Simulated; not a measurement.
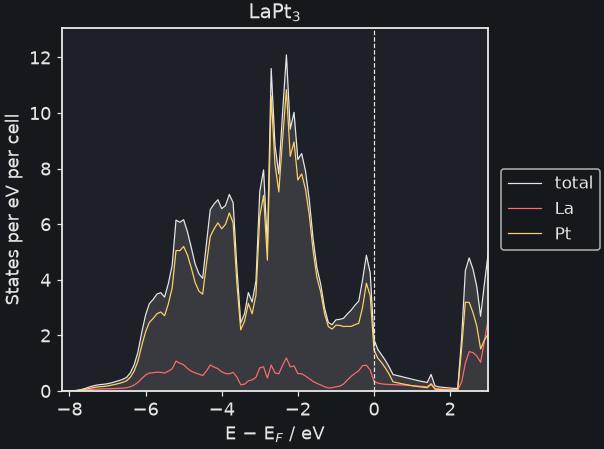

Density of states. Energies are counted from the Fermi level. The partial curves are projected on Löwdin-orthogonalised atomic shells.

System: LaPt3, space group Pm-3m, 4 atoms in the cell, AuCu3 type.

DFT r2SCAN+U by linear response, scalar-relativistic, plane waves, PAW, no spin polarisation, 6×6×6 k mesh.

Metal or insulator, and how many states lie at the Fermi level?

It is a metal. The density of states at the Fermi level isn't well fixed here: it changes fast, and within 0.3 eV it runs from 1.1 to 4.9 per eV and cell.

Where is the tallest peak in the window, and which states make it?

The tallest peak in the window is at −2.3 eV; by projected weight it is Pt almost alone.

The cell is at 22 GPa in this functional. Spin-orbit coupling is left out, which matters for Pt.

Run time: the run behind this (4 atoms in its input) took 74 s on 4 threads of AMD EPYC 7R43 (Zen 3), with a peak memory of 1 GiB. The host was shared, and the program was a development build.
